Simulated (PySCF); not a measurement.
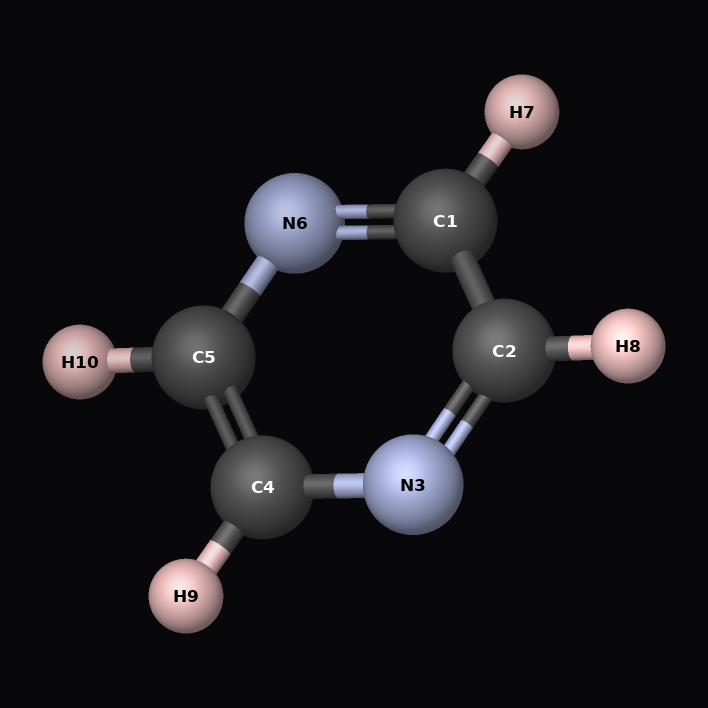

The computed structure is the end point of a PBE0-D3(BJ)/def2-TZVP optimisation. No frequency run is at hand to confirm it as a minimum. Method: PBE0/pcJ-2 indirect spin-spin coupling, non-relativistic, gas phase (PySCF 2.14.0). Isotopes: 13C, 1H, 15N.

Give the spin–spin coupling constants of these pairs, with the number of bonds between them: C5/H10, C5/N6, C2/N6, N3/H9, N3/H8.

| pair | bonds apart | J (Hz) |
| --- | --- | --- |
| C5, H10 | 1 | 177.9 |
| C5, N6 | 1 | 1.7 |
| C2, N6 | 2 | 1.6 |
| N3, H9 | 2 | −11.4 |
| N3, H8 | 2 | −11.4 |

Timing: the PBE0/pcJ-2 indirect spin-spin coupling run behind this (10 atoms in its input) took 35 s (wall time) on 2 threads of AMD EPYC 9R45, with a peak memory of 1.6 GiB. The host was shared with other jobs.
